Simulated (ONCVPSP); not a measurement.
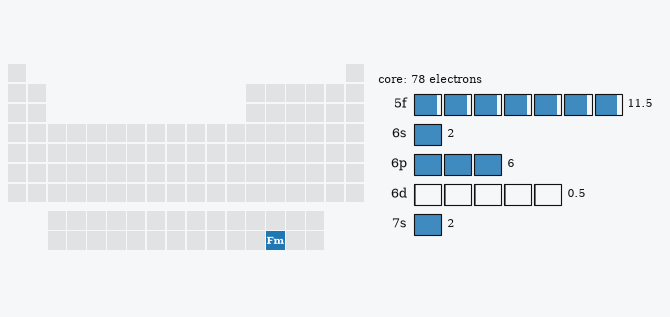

Fig. 1: Left, the place of fermium in the periodic table; right, the valence shells of the reference configuration: a box for each of the 2l + 1 orbitals, shaded by the share of the shell that is filled, with the electron count at the right. The shells are those of the unaltered input.

Pseudopotential generation: Fm (part 1 of 2)

System: fermium (Fm, Z = 100), core [Xe] 4f14 5d10, reference valence 5f11.5 6s2 6p6 6d0.5 7s2, valence charge 22. (This line and the method describe the unaltered input from which the odd one was made.)
Method: ONCV potential, PBEsol, fully relativistic, made with ONCVPSP 4.0.1.

### Log (extracts)
```
ONCVPSP  (Optimized Norm-Conservinng Vanderbilt PSeudopotential)
relativistic version 4.0.1

#   n    l    f        energy (Ha)
    1    0    2.00    -5.2377181D+03
    2    0    2.00    -1.0106112D+03
    2    1    6.00    -7.6135332D+02    -9.7646018D+02
    3    0    2.00    -2.6167880D+02
    3    1    6.00    -1.9562268D+02    -2.4627140D+02
    3    2   10.00    -1.6256931D+02    -1.7228281D+02
    4    0    2.00    -6.9796893D+01
    4    1    6.00    -4.8960352D+01    -6.2713855D+01
    4    2   10.00    -3.5595055D+01    -3.8031517D+01
    4    3   14.00    -2.0511685D+01    -2.1188475D+01
    5    0    2.00    -1.6089117D+01
    5    1    6.00    -9.6059864D+00    -1.3177158D+01
    5    2   10.00    -4.8817262D+00    -5.4090284D+00
    5    3   11.50    -2.3343096D-01    -3.0730451D-01
    6    0    2.00    -2.2768901D+00
    6    1    6.00    -8.5903963D-01    -1.4108611D+00
    6    2    0.50    -3.4935154D-02    -5.3676463D-02
    7    0    2.00    -1.6809142D-01

Reference configufation results
  iterations    37
  all-electron total energy (Ha)   -3.49148996D+04

Begin loop to  construct optimized pseudo wave functions
and semi-local pseudopoentials for all angular momenta

Calculating optimized projector #   1

 for l=   0

    Fraction of norm inside rc  0.987787
    Optimizing pswf for qcut=   5.20 a_B^-1,  ecut=  13.52 Ha
    Residual kinetic energy error=  1.81D-06 Ha

    Energy error per electron        Cutoff
         Ha          eV             Ha
         0.01000     0.27211        3.43
         0.00100     0.02721        6.89
         0.00010     0.00272        9.98
         0.00001     0.00027       11.75

Calculating optimized projector #   2

 for l=   0

    Fraction of norm inside rc  0.124700
    Optimizing pswf for qcut=   5.20 a_B^-1,  ecut=  13.52 Ha
    Residual kinetic energy error=  2.94D-06 Ha

    Energy error per electron        Cutoff
         Ha          eV             Ha
         0.01000     0.27211        2.83
         0.00100     0.02721        7.69
         0.00010     0.00272       10.53
         0.00001     0.00027       12.49

WARNING wellstate: negative energy specified for n= 7 l=  1
WARNING scattering state with energy  0.25000000
WARNING will be used for the first projector

   Wellstate for l =  1  n =  7 kap= -2
     eigenvalue =   0.2500
     asymptotic potential =   0.7500
     half-point radius =  4.6899

Calculating optimized projector #   1

 for l=   1

    Fraction of norm inside rc  0.636388
    Optimizing pswf for qcut=   4.99 a_B^-1,  ecut=  12.47 Ha
    Residual kinetic energy error=  2.68D-03 Ha

    Energy error per electron        Cutoff
         Ha          eV             Ha
         0.01000     0.27211        9.44
         0.00100     0.02721       22.30
         0.00010     0.00272       43.49
         0.00001     0.00027       54.29

Calculating optimized projector #   2

 for l=   1

    Fraction of norm inside rc  0.093831
    Optimizing pswf for qcut=   4.99 a_B^-1,  ecut=  12.47 Ha
    Residual kinetic energy error=  1.09D-03 Ha

    Energy error per electron        Cutoff
         Ha          eV             Ha
         0.01000     0.27211        4.85
         0.00100     0.02721       12.71
         0.00010     0.00272       25.38
         0.00001     0.00027       44.28

   Wellstate for l =  1  n =  7 kap=  1
     eigenvalue =  -1.0109

Calculating optimized projector #   1

 for l=   1

    Fraction of norm inside rc  0.824472
    Optimizing pswf for qcut=   4.99 a_B^-1,  ecut=  12.47 Ha
    Residual kinetic energy error=  1.67D-03 Ha

    Energy error per electron        Cutoff
         Ha          eV             Ha
         0.01000     0.27211        6.37
         0.00100     0.02721       19.60
         0.00010     0.00272       43.65
         0.00001     0.00027       56.93

Calculating optimized projector #   2

 for l=   1

    Fraction of norm inside rc  0.069958
    Optimizing pswf for qcut=   4.99 a_B^-1,  ecut=  12.47 Ha
    Residual kinetic energy error=  8.24D-04 Ha

    Energy error per electron        Cutoff
         Ha          eV             Ha
         0.01000     0.27211        5.55
         0.00100     0.02721       11.51
         0.00010     0.00272       26.79
         0.00001     0.00027       48.98

   Wellstate for l =  2  n =  9 kap= -3
     eigenvalue =   1.5651
     asymptotic potential =   2.0651
     half-point radius =  6.7413

Calculating optimized projector #   1

 for l=   2

    Fraction of norm inside rc  0.601922
    Optimizing pswf for qcut=   4.40 a_B^-1,  ecut=   9.66 Ha
    Residual kinetic energy error=  1.62D-08 Ha

    Energy error per electron        Cutoff
         Ha          eV             Ha
         0.01000     0.27211        3.70
         0.00100     0.02721        5.24
         0.00010     0.00272        6.52
         0.00001     0.00027        7.57

Calculating optimized projector #   2

 for l=   2

    Fraction of norm inside rc  0.247212
    Optimizing pswf for qcut=   4.40 a_B^-1,  ecut=   9.66 Ha
    Residual kinetic energy error=  4.82D-07 Ha

    Energy error per electron        Cutoff
         Ha          eV             Ha
         0.01000     0.27211        5.16
         0.00100     0.02721        6.62
         0.00010     0.00272        7.71
         0.00001     0.00027        8.68

   Wellstate for l =  2  n =  9 kap=  2
     eigenvalue =   1.5463

Calculating optimized projector #   1

 for l=   2

    Fraction of norm inside rc  0.697189
    Optimizing pswf for qcut=   4.40 a_B^-1,  ecut=   9.66 Ha
    Residual kinetic energy error=  3.13D-08 Ha

    Energy error per electron        Cutoff
         Ha          eV             Ha
         0.01000     0.27211        4.11
         0.00100     0.02721        5.61
         0.00010     0.00272        6.79
         0.00001     0.00027        7.87

Calculating optimized projector #   2

 for l=   2

    Fraction of norm inside rc  0.247915
    Optimizing pswf for qcut=   4.40 a_B^-1,  ecut=   9.66 Ha
    Residual kinetic energy error=  1.19D-06 Ha

    Energy error per electron        Cutoff
         Ha          eV             Ha
         0.01000     0.27211        5.45
         0.00100     0.02721        6.85
         0.00010     0.00272        8.03
         0.00001     0.00027        9.00

   Wellstate for l =  3  n =  6 kap= -4
     eigenvalue =   1.8666
     asymptotic potential =   2.3666
     half-point radius =  2.5582

Calculating optimized projector #   1

 for l=   3

    Fraction of norm inside rc  0.535002
    Optimizing pswf for qcut=  11.58 a_B^-1,  ecut=  67.06 Ha
    Residual kinetic energy error=  1.22D-03 Ha

    Energy error per electron        Cutoff
         Ha          eV             Ha
         0.01000     0.27211       56.97
         0.00100     0.02721       69.77
         0.00010     0.00272      259.10

Calculating optimized projector #   2

 for l=   3

    Fraction of norm inside rc  0.106478
    Optimizing pswf for qcut=  11.58 a_B^-1,  ecut=  67.06 Ha
    Residual kinetic energy error=  6.67D-04 Ha

    Energy error per electron        Cutoff
         Ha          eV             Ha
         0.01000     0.27211       54.26
         0.00100     0.02721       65.27
         0.00010     0.00272       99.08
         0.00001     0.00027      257.35

   Wellstate for l =  3  n =  6 kap=  3
     eigenvalue =   1.7927

Calculating optimized projector #   1

 for l=   3

    Fraction of norm inside rc  0.564609
    Optimizing pswf for qcut=  11.58 a_B^-1,  ecut=  67.06 Ha
    Residual kinetic energy error=  1.48D-03 Ha

    Energy error per electron        Cutoff
         Ha          eV             Ha
         0.01000     0.27211       57.82
         0.00100     0.02721       71.68
         0.00010     0.00272      265.10

Calculating optimized projector #   2

 for l=   3

    Fraction of norm inside rc  0.103593
    Optimizing pswf for qcut=  11.58 a_B^-1,  ecut=  67.06 Ha
    Residual kinetic energy error=  7.70D-04 Ha

    Energy error per electron        Cutoff
         Ha          eV             Ha
         0.01000     0.27211       54.93
         0.00100     0.02721       65.89
         0.00010     0.00272      102.06
         0.00001     0.00027      263.20

Construct Vanderbilt / Kleinmman-Bylander projectors

B matrix Hermiticity error, ll=  0  kap= -1
   1   2    2.5441D-04

  Orthonormal projector coefficients  2.5569E+01  1.4057E+00

B matrix Hermiticity error, ll=  1  kap= -2
   1   2    1.2709D-04

  Orthonormal projector coefficients  1.7727E+01  1.6926E+00

B matrix Hermiticity error, ll=  1  kap=  1
   1   2    2.1283D-04

  Orthonormal projector coefficients  1.9592E+01  1.9339E+00

B matrix Hermiticity error, ll=  2  kap= -3
   1   2    5.3095D-05

  Orthonormal projector coefficients -6.1562E+00  3.4916E+00

B matrix Hermiticity error, ll=  2  kap=  2
   1   2    6.3377D-05

  Orthonormal projector coefficients  6.1613E+00 -1.0953E+00

B matrix Hermiticity error, ll=  3  kap= -4
   1   2    6.0436D-04

  Orthonormal projector coefficients -1.3281E+01  9.0923E+00

B matrix Hermiticity error, ll=  3  kap=  3
   1   2    6.3791D-04

  Orthonormal projector coefficients  1.1778E+01 -1.1671E+01

 Orthonormal scalar projector coefficients, l =  1
  1.8186E+01  1.8200E+00  1.0040E-01  1.5037E-02

 Orthonormal spin-orbit projector coefficients, l =  1
 -3.1850E+00  1.6885E+00  2.4466E-01 -1.5191E-01

 Orthonormal scalar projector coefficients, l =  2
  4.1232E+00 -3.6848E+00 -1.0781E-02  2.2576E-05

 Orthonormal spin-orbit projector coefficients, l =  2
 -3.1763E+00  6.5652E-02  1.8808E-02 -4.1903E-04

 Orthonormal scalar projector coefficients, l =  3
 -1.2579E+01  1.0216E+01  1.8322E-02 -2.3806E-03

 Orthonormal spin-orbit projector coefficients, l =  3
 -9.6512E-01 -3.7944E-01  1.0024E-01  1.6966E-02

Model core correction analysis
  based on d2Exc/dn_idn_j

d2excae - all-electron derivatives

   -1.296729D-02   -1.154014D-02   -8.364895D-03   -2.165279D-03
   -1.392310D-03
   -1.154009D-02   -1.638577D-02   -1.272640D-02   -2.481498D-03
   -9.955191D-04
   -8.364856D-03   -1.272640D-02   -1.370644D-02   -5.397079D-03
   -2.793532D-03
   -2.165224D-03   -2.481491D-03   -5.396993D-03   -1.417104D-02
   -1.659687D-02
   -1.392164D-03   -9.954813D-04   -2.793194D-03   -1.659383D-02
   -2.216080D-02

d2excps - pseudofunction derivatives with no core correction

   -2.675591D-02   -2.309125D-02   -1.445995D-02   -3.049612D-03
   -2.245426D-03
   -2.309072D-02   -2.799099D-02   -1.620804D-02   -3.147666D-03
   -1.972706D-03
   -1.445989D-02   -1.620795D-02   -1.929219D-02   -7.438584D-03
   -3.578981D-03
   -3.049496D-03   -3.147625D-03   -7.438449D-03   -1.729702D-02
   -1.951136D-02
   -2.245176D-03   -1.972567D-03   -3.578372D-03   -1.950649D-02
   -2.564913D-02

rms 2nd derivative error    5.570273E-03

rmatch, rhocmatch    0.9009   20.6670

Teter function model core charge with specified parameters

d2excps - pseudofunction derivatives with core correction

   -2.037904D-02   -1.818372D-02   -1.290448D-02   -2.974058D-03
   -1.897167D-03
   -1.818372D-02   -1.855996D-02   -1.483640D-02   -3.091817D-03
   -1.218342D-03
   -1.290435D-02   -1.483626D-02   -1.883748D-02   -7.427136D-03
   -3.486428D-03
   -2.973939D-03   -3.091773D-03   -7.427001D-03   -1.730030D-02
   -1.950718D-02
   -1.896902D-03   -1.218240D-03   -3.485819D-03   -1.950232D-02
   -2.558735D-02

rms 2nd derivative error    3.314868E-03

Pseudoatom total energy -163.884474

Diagnostic tests using Vanderbilt-Kleinman-Bylander pseudopotentials
  relativistic with J = L +/- 1/2 projectors

   l  kap   rcore       rmatch      e in        delta e    norm test   slope test

   0  -1   2.3602603   2.4319229  -2.2768901   0.0000022   1.0002107   1.0001934
   0  -1   2.3602603   2.4319229  -0.1680914   0.0000040   1.0000379   0.9999905

   1  -2   1.8032285   1.8579784  -0.8590396  -0.0000084   1.0001146   1.0001380
   1   1   1.8032285   1.8579784  -1.4108611   0.0000000   1.0001727   1.0001764
   1  -2   1.8032285   1.8579784   0.2500000   0.0000008   1.0002928   1.0002928
   1   1   1.8032285   1.8579784   0.1470012   0.0000100   1.0003709   1.0003709

   2  -3   3.7635908   3.8778615  -0.0349352  -0.0000002   1.0000167   1.0000198
   2   2   3.7635908   3.8778615  -0.0536765   0.0000001   1.0000230   1.0000187
   2  -3   3.7635908   3.8778615   1.5650648   0.0000003   1.0000360   1.0000360
   2   2   3.7635908   3.8778615   1.5458972   0.0000002   1.0000507   1.0000507

   3  -4   1.0525252   1.0844821  -0.2334310  -0.0003446   1.0002052   0.9998003
   3   3   1.0525252   1.0844821  -0.3073045  -0.0001632   1.0002654   0.9996304
   3  -4   1.0525252   1.0844821   1.8665690  -0.0003734   1.0006543   1.0006543
   3   3   1.0525252   1.0844821   1.8460706  -0.0003247   1.0006541   1.0006541

Diagnostic tests using Vanderbilt-Kleinman-Bylander pseudopotentials
  relativistic with scalar and spin-orbit non-local projectors

   l  kap   rcore       rmatch      e in        delta e    norm test   slope test

   0  -1   2.3602603   2.4319229  -2.2768901   0.0000022   1.0002107   1.0001934
   0  -1   2.3602603   2.4319229  -0.1680914   0.0000040   1.0000379   0.9999905

   1  -2   1.8032285   1.8579784  -0.8590396  -0.0006768   1.0000876   0.9990139
   1   1   1.8032285   1.8579784  -1.4108611  -0.0007348   1.0001355   0.9996621
   1  -2   1.8032285   1.8579784   0.2500000  -0.0007348   1.0001324   1.0001324
   1   1   1.8032285   1.8579784   0.1470012  -0.0002102   1.0001866   1.0001866

   2  -3   3.7635908   3.8778615  -0.0349352   0.0000522   1.0000781   1.0011451
   2   2   3.7635908   3.8778615  -0.0536765  -0.0000914   0.9999956   0.9988721
   2  -3   3.7635908   3.8778615   1.5650648   0.0000798   1.0000215   1.0000215
   2   2   3.7635908   3.8778615   1.5458972  -0.0001402   1.0000633   1.0000633

   3  -4   1.0525252   1.0844821  -0.2334310   0.0001265   1.0002950   1.0005581
   3   3   1.0525252   1.0844821  -0.3073045   0.0003209   1.0003392   1.0002855
   3  -4   1.0525252   1.0844821   1.8665690   0.0001686   1.0007352   1.0007352
   3   3   1.0525252   1.0844821   1.8460706   0.0001771   1.0007372   1.0007372

Ghost test for J = L + 1/2

 Testing for bound ghosts
   n   l    E NL Schr. Eq   E Basis Diag.   E Cutoff

       0                      -18.757043     23.36  WARNING - GHOST(-)
   1   0       -2.276888       -2.276531     23.36
   2   0       -0.168087       -0.156515     23.36

       1                      -10.566243     68.68  WARNING - GHOST(-)
   2   1       -0.859048       -0.858775     68.68

       2                      -12.477984     24.32  WARNING - GHOST(-)
   3   2       -0.034935       -0.033879     24.32

   4   3       -0.233776       -0.218533    350.47

 Testing for highly-localized positive-energy ghosts
       l    <radius>/rc     E Basis Diag.   E Cutoff

       0        0.777478        2.554598     23.36  WARNING - GHOST(+)

Ghost test for J = L - 1/2

 Testing for bound ghosts
   n   l    E NL Schr. Eq   E Basis Diag.   E Cutoff

       0                      -18.757043     23.36  WARNING - GHOST(-)
   1   0       -2.276888       -2.276531     23.36
   2   0       -0.168087       -0.156515     23.36

       1                       -7.117216     68.68  WARNING - GHOST(-)
   2   1       -1.410861       -1.410832     68.68

       2                       -5.509362     24.32  WARNING - GHOST(-)
   3   2       -0.053676       -0.053200     24.32

   4   3       -0.307468       -0.295435    350.47

 Testing for highly-localized positive-energy ghosts
       l    <radius>/rc     E Basis Diag.   E Cutoff

       0        0.777478        2.554598     23.36  WARNING - GHOST(+)

Test configuration 0

   n   l kap    f        eae           eps        diff
   1   0  -1  2.0000-5237.71814133
   2   0  -1  2.0000-1010.61115451
   2   1  -2  4.0000 -761.35331758
   2   1   1  2.0000 -976.46017628
   3   0  -1  2.0000 -261.67880484
   3   1  -2  4.0000 -195.62268209
   3   1   1  2.0000 -246.27139682
   3   2  -3  6.0000 -162.56930574
   3   2   2  4.0000 -172.28280979
   4   0  -1  2.0000  -69.79689255
   4   1  -2  4.0000  -48.96035212
   4   1   1  2.0000  -62.71385547
   4   2  -3  6.0000  -35.59505517
   4   2   2  4.0000  -38.03151731
   4   3  -4  8.0000  -20.51168481
   4   3   3  6.0000  -21.18847541
   5   0  -1  2.0000  -16.08911712
   5   1  -2  4.0000   -9.60598636
   5   1   1  2.0000  -13.17715752
   5   2  -3  6.0000   -4.88172618
   5   2   2  4.0000   -5.40902842
   5   3  -4  6.5714   -0.23343096   -0.23377552   -3.45E-04
   5   3   3  4.9286   -0.30730451   -0.30746769   -1.63E-04
   6   0  -1  2.0000   -2.27689010   -2.27688792    2.18E-06
   6   1  -2  4.0000   -0.85903963   -0.85904800   -8.37E-06
   6   1   1  2.0000   -1.41086105   -1.41086104    1.54E-08
   6   2  -3  0.3000   -0.03493515   -0.03493537   -2.13E-07
   6   2   2  0.2000   -0.05367646   -0.05367639    7.61E-08
   7   0  -1  2.0000   -0.16809142   -0.16808742    4.01E-06

    Total energies and differences
      AE_ref= -3.49148996E+04  AE_tst= -3.49148996E+04  dif=  0.00E+00
      PS_ref= -1.63884474E+02  PS_tst= -1.63884474E+02  dif=  1.99E-13
      PSP excitation error= -1.99E-13

Test configuration 1

   n   l kap    f        eae           eps        diff
   1   0  -1  2.0000-5237.61733305
   2   0  -1  2.0000-1010.50585028
   2   1  -2  4.0000 -761.24785264
   2   1   1  2.0000 -976.35596213
   3   0  -1  2.0000 -261.56833137
   3   1  -2  4.0000 -195.51207019
   3   1   1  2.0000 -246.16126058
   3   2  -3  6.0000 -162.45890411
   3   2   2  4.0000 -172.17262565
   4   0  -1  2.0000  -69.68678492
   4   1  -2  4.0000  -48.85041573
   4   1   1  2.0000  -62.60376679
   4   2  -3  6.0000  -35.48508691
   4   2   2  4.0000  -37.92153186
   4   3  -4  8.0000  -20.40119817
   4   3   3  6.0000  -21.07796144
   5   0  -1  2.0000  -15.97992798
   5   1  -2  4.0000   -9.49895639
   5   1   1  2.0000  -13.06833693
   5   2  -3  6.0000   -4.77788201
   5   2   2  4.0000   -5.30419470
   5   3  -4  6.8571   -0.14681017   -0.14681071   -5.38E-07
   5   3   3  5.1429   -0.21869419   -0.21846548    2.29E-04
   6   0  -1  2.0000   -2.19710601   -2.19148046    5.63E-03
   6   1  -2  4.0000   -0.79952713   -0.79981221   -2.85E-04
   6   1   1  2.0000   -1.33833713   -1.33752733    8.10E-04
   6   2  -3  0.0000   -0.01489663   -0.01489663    0.00E+00
   6   2   2  0.0000   -0.02893575   -0.02893575    0.00E+00
   7   0  -1  2.0000   -0.15054485   -0.15043378    1.11E-04

    Total energies and differences
      AE_ref= -3.49148996E+04  AE_tst= -3.49149946E+04  dif= -9.51E-02
      PS_ref= -1.63884474E+02  PS_tst= -1.63979359E+02  dif= -9.49E-02
      PSP excitation error= -1.80E-04

Test configuration 2
```

(Continued in part 2.) Outcome of the run: generated, with a ghost state; the input is odd on purpose.

Time and hardware: the ONCVPSP run behind this took 10 s of wall time on one thread (processor not recorded). Command: `oncvpspr.x < Fm.dat > Fm.out`.
